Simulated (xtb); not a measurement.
C$_{2}$H$_{5}$FGaN: frequency calculation (part 1 of 2)

System: C$_{2}$H$_{5}$FGaN, SMILES C=[C](N)[GaH][F].
Method: GFN2-xTB (xtb 6.7.1).

The geometry was optimised with GFN2-xTB.

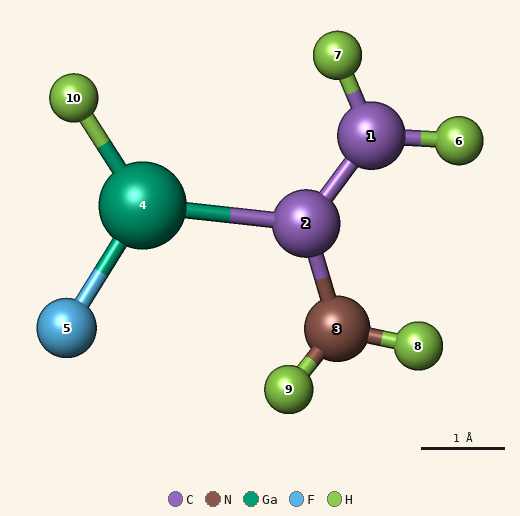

**Figure 1.** The structure (ball-and-stick view, seen on its broad side; atoms are numbered from 1 in the order of the input). Sticks mark near contacts. Bond lengths as drawn: C–C 1.33 Å, C–Ga 2.02 Å, C–H 1.08 Å, C–N 1.38 Å, F–Ga 1.76 Å, Ga–H 1.57 Å and H–N 1.01 Å.

**The input (coord)**
```
$coord
      1.726340403891      0.994392784039      2.161468741347  c
     -0.052156441040      0.164217200230      0.582300208042  c
     -2.554720747882     -0.265260856114      1.174464786455  n
      0.912832204500     -0.976005748847     -2.927450328703  ga
     -1.618172480517     -1.790666681173     -4.913854841864  f
      1.314833642992      1.553865100496      4.081109230526  h
      3.669054449051      1.110629837965      1.553789511451  h
     -3.220603542416      0.546433206197      2.771226669980  h
     -3.771307529654     -0.200518839084     -0.302734125165  h
      3.593900041075     -1.137104900971     -4.180338749330  h
$end
```

**File xtb.inp**
```
$hess
   sccacc=10
$end
```

Hardware: 1 thread of Intel Xeon @ 2.70GHz, 189 GiB of memory available, shared host.

Command:
```bash
xtb coord --gfn 2 -I xtb.inp --hess --chrg 0 > out.txt
```

**Output**
```
* xtb version 6.7.1
   ID    Z sym.   atoms
    1    6 c      1, 2
    2    7 n      3
    3   31 ga     4
    4    9 f      5
    5    1 h      6-10

           -------------------------------------------------
          |                Calculation Setup                |
           -------------------------------------------------

          program call               : xtb coord --gfn 2 -I xtb.inp --hess --chrg 0
          coordinate file            : coord
          omp threads                :                     1

           -------------------------------------------------
          |                 G F N 2 - x T B                 |
           -------------------------------------------------

      * Hamiltonian:
        H0-scaling (s, p, d)           1.850000    2.230000    2.230000
        zeta-weighting                 0.500000
      * Dispersion:
        s8                             2.700000
        a1                             0.520000
        a2                             5.000000
        s9                             5.000000
      * Repulsion:
        kExp                           1.500000    1.000000
        rExp                           1.000000
      * Coulomb:
        alpha                          2.000000
        third order                    shell-resolved
        anisotropic                    true
        a3                             3.000000
        a5                             4.000000
        cn-shift                       1.200000
        cn-exp                         4.000000
        max-rad                        5.000000

          ...................................................
          :                      SETUP                      :
          :.................................................:
          :  # basis functions                  31          :
          :  # atomic orbitals                  30          :
          :  # shells                           16          :
          :  # electrons                        28          :
          :  max. iterations                   250          :
          :  Hamiltonian                  GFN2-xTB          :
          :  restarted?                      false          :
          :  GBSA solvation                  false          :
          :  PC potential                    false          :
          :  electronic temp.          300.0000000     K    :
          :  accuracy                    1.0000000          :
          :  -> integral cutoff          0.2500000E+02      :
          :  -> integral neglect         0.1000000E-07      :
          :  -> SCF convergence          0.1000000E-05 Eh   :
          :  -> wf. convergence          0.1000000E-03 e    :
          :  Broyden damping             0.4000000          :
          :  net charge                          0          :
          :  unpaired electrons                  0          :
          ...................................................

 iter      E             dE          RMSdq      gap      omega  full diag
   1    -15.7899875 -0.157900E+02  0.146E+01    2.78       0.0  T
   2    -15.8259480 -0.359604E-01  0.916E+00    3.60       1.0  T
   3    -15.7168454  0.109103E+00  0.427E+00    4.05       1.0  T
   4    -15.8420804 -0.125235E+00  0.128E+00    3.59       1.0  T
   5    -15.8487040 -0.662361E-02  0.407E-01    3.61       1.0  T
   6    -15.8490043 -0.300314E-03  0.189E-01    3.62       1.0  T
   7    -15.8490353 -0.309823E-04  0.830E-02    3.60       1.0  T
   8    -15.8490401 -0.478973E-05  0.132E-02    3.61       2.4  T
   9    -15.8490404 -0.245582E-06  0.435E-03    3.61       7.3  T
  10    -15.8490404 -0.586314E-08  0.192E-03    3.61      16.5  T
  11    -15.8490404 -0.293710E-08  0.226E-04    3.61     140.1  T
  12    -15.8490404 -0.427587E-10  0.248E-04    3.61     127.8  T

   *** convergence criteria satisfied after 12 iterations ***

         #    Occupation            Energy/Eh            Energy/eV
      -------------------------------------------------------------
         1        2.0000           -0.7826046             -21.2958
       ...           ...                  ...                  ...
         8        2.0000           -0.4827420             -13.1361
         9        2.0000           -0.4770721             -12.9818
        10        2.0000           -0.4767463             -12.9729
        11        2.0000           -0.4675935             -12.7239
        12        2.0000           -0.4612490             -12.5512
        13        2.0000           -0.4034932             -10.9796
        14        2.0000           -0.3756527             -10.2220 (HOMO)
        15                         -0.2429285              -6.6104 (LUMO)
        16                         -0.2164075              -5.8887
        17                         -0.1442187              -3.9244
        18                         -0.0683569              -1.8601
        19                         -0.0351011              -0.9552
       ...                                ...                  ...
        30                          1.2772676              34.7562
      -------------------------------------------------------------
                  HL-Gap            0.1327242 Eh            3.6116 eV
             Fermi-level           -0.3092906 Eh           -8.4162 eV

 SCC (total)                   0 d,  0 h,  0 min,  0.006 sec
 SCC setup                      ...        0 min,  0.000 sec (  1.429%)
 Dispersion                     ...        0 min,  0.000 sec (  0.774%)
 classical contributions        ...        0 min,  0.000 sec (  0.251%)
 integral evaluation            ...        0 min,  0.001 sec ( 14.595%)
 iterations                     ...        0 min,  0.003 sec ( 46.936%)
 molecular gradient             ...        0 min,  0.002 sec ( 32.826%)
 printout                       ...        0 min,  0.000 sec (  3.032%)

         :::::::::::::::::::::::::::::::::::::::::::::::::::::
         ::                     SUMMARY                     ::
         :::::::::::::::::::::::::::::::::::::::::::::::::::::
         :: total energy             -15.696229514008 Eh    ::
         :: gradient norm              0.000025395381 Eh/a0 ::
         :: HOMO-LUMO gap              3.611608234131 eV    ::
         ::.................................................::
         :: SCC energy               -15.849035157798 Eh    ::
         :: -> isotropic ES            0.038405230092 Eh    ::
         :: -> anisotropic ES          0.002638682303 Eh    ::
         :: -> anisotropic XC          0.005599487521 Eh    ::
         :: -> dispersion             -0.005301905534 Eh    ::
         :: repulsion energy           0.152805643790 Eh    ::
         :: add. restraining           0.000000000000 Eh    ::
         :: total charge               0.000000000000 e     ::
         :::::::::::::::::::::::::::::::::::::::::::::::::::::

           -------------------------------------------------
          |                Numerical Hessian                |
           -------------------------------------------------
step length          :   0.00500
SCC accuracy         :  10.00000
Hessian scale factor :   1.00000
frozen atoms in %    :   0.00000    0
RMS gradient         :   0.00003
estimated CPU  time      0.00 min

writing file <hessian>.

 projected vibrational frequencies (cm⁻¹)
eigval :       -0.00    -0.00    -0.00    -0.00     0.00     0.00
eigval :       67.58    75.45   192.91   249.20   289.16   303.05
eigval :      411.54   452.73   473.58   511.33   567.85   690.64
eigval :      795.91   960.95  1060.11  1215.71  1383.35  1480.07
eigval :     1579.34  1669.39  3046.38  3078.54  3361.44  3421.15
           -------------------------------------------------
          |                Property Printout                |
           -------------------------------------------------

    * Orbital Energies and Occupations

         #    Occupation            Energy/Eh            Energy/eV
      -------------------------------------------------------------
         1        2.0000           -0.7826051             -21.2958
         2        2.0000           -0.6499935             -17.6872
         3        2.0000           -0.6115024             -16.6398
         4        2.0000           -0.5776300             -15.7181
         5        2.0000           -0.5562880             -15.1374
         6        2.0000           -0.5358604             -14.5815
         7        2.0000           -0.5043773             -13.7248
         8        2.0000           -0.4827421             -13.1361
         9        2.0000           -0.4770725             -12.9818
        10        2.0000           -0.4767467             -12.9729
        11        2.0000           -0.4675936             -12.7239
        12        2.0000           -0.4612492             -12.5512
        13        2.0000           -0.4034935             -10.9796
        14        2.0000           -0.3756527             -10.2220 (HOMO)
        15                         -0.2429292              -6.6104 (LUMO)
        16                         -0.2164077              -5.8888
        17                         -0.1442191              -3.9244
        18                         -0.0683575              -1.8601
        19                         -0.0351014              -0.9552
        20                         -0.0019588              -0.0533
        21                          0.0476345               1.2962
        22                          0.0894829               2.4350
        23                          0.1846734               5.0252
        24                          0.1989284               5.4131
        25                          0.2603732               7.0851
       ...                                ...                  ...
        30                          1.2772672              34.7562
      -------------------------------------------------------------
                  HL-Gap            0.1327235 Eh            3.6116 eV
             Fermi-level           -0.3092909 Eh           -8.4162 eV

     #   Z          covCN         q      C6AA      α(0)
     1   6 c        2.867    -0.128    31.250     9.163
     2   6 c        2.747     0.030    27.318     8.558
     3   7 n        2.660    -0.244    26.359     7.625
     4  31 ga       2.506     0.196   213.760    32.787
     5   9 f        0.693    -0.286    12.176     4.120
     6   1 h        0.926     0.044     2.402     2.424
     7   1 h        0.926     0.054     2.274     2.358
     8   1 h        0.860     0.164     1.309     1.792
     9   1 h        0.860     0.194     1.136     1.670
    10   1 h        0.901    -0.024     3.510     2.931
```

The xtb run behind this (10 atoms in its input) took 0.32 s on one thread of Intel Xeon at 2.7 GHz. The machine was shared with other jobs, which can slow a run.
